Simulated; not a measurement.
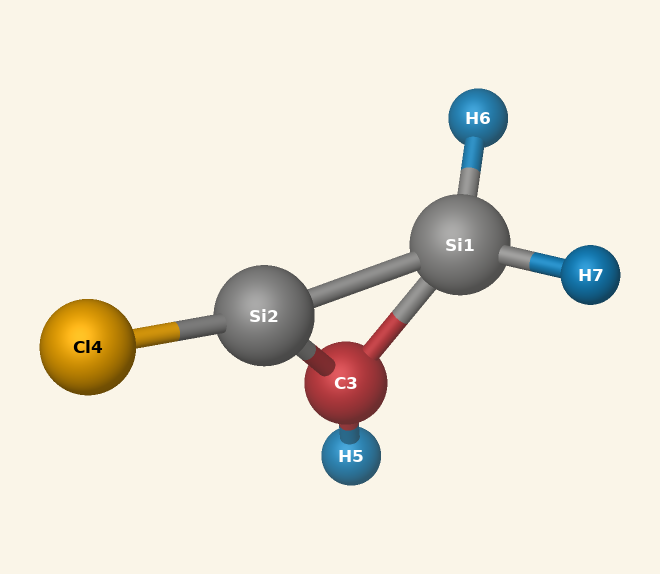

The geometry was computed by an optimisation with PBE-D4/def2-SVP. No frequency run is at hand to confirm it as a minimum.

List the bonds and their lengths.

```json
{"bond": "Si1–Si2", "length (Å)": "2.225"}
{"bond": "Si1–C3", "length (Å)": "1.903"}
{"bond": "Si1–H6", "length (Å)": "1.509"}
{"bond": "Si1–H7", "length (Å)": "1.509"}
{"bond": "Si2–C3", "length (Å)": "1.722"}
{"bond": "Si2–Cl4", "length (Å)": "2.069"}
{"bond": "C3–H5", "length (Å)": "1.101"}
```

The run behind this (7 atoms in its input) took 27 s (wall time) on 2 threads of Arm Neoverse V2. The host was shared, so the time is rough. The program was a development build.
